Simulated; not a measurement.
# A look at 67P₂O₅–33MgO (mol %) glass

A 67P₂O₅–33MgO (mol %) glass at 2.19 g/cm³. 80 atoms were melted at 4000 K with the pair potential of Pedone and co-workers (2006) and cooled to 300 K at 25 K/ps; the structure is a snapshot at 300 K. The density was set from the start. The frame is the periodic cell; solids at its faces reach over the edge.

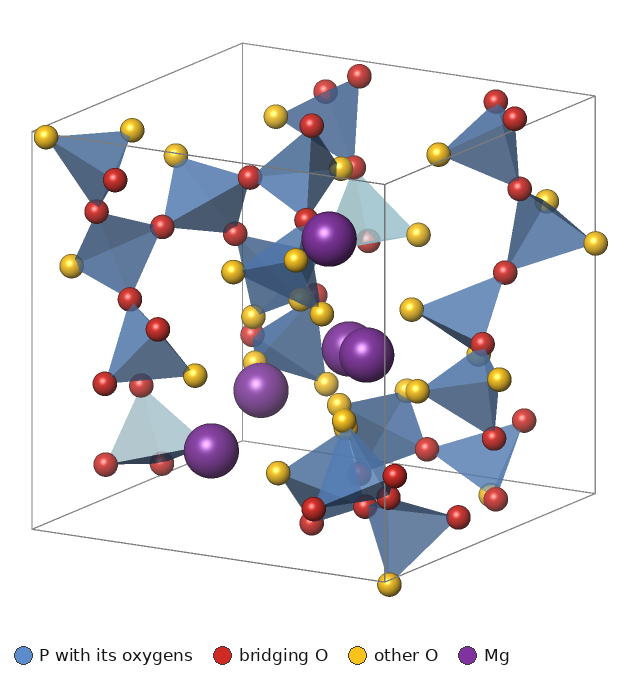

Each solid has a P atom inside and that atom's oxygens at its corners. 25 of the 55 oxygens (red) bridge: they belong to two or more such atoms. The other 30 (yellow) don't. Neighbouring polyhedra share one corner each, never an edge. From a yellow oxygen the nearest Mg is 2.8 Å away on average, from a red one 4.0 Å: Mg sits where the network is cut.

Values given without a source come from calculations.

Cost of the run (SCF and DOS, PBE, MgP4O11, 80 atoms, k-mesh 1×1×1, cutoff 420 eV): 20 s of wall time on 4 threads of Arm Neoverse V1, shared host.
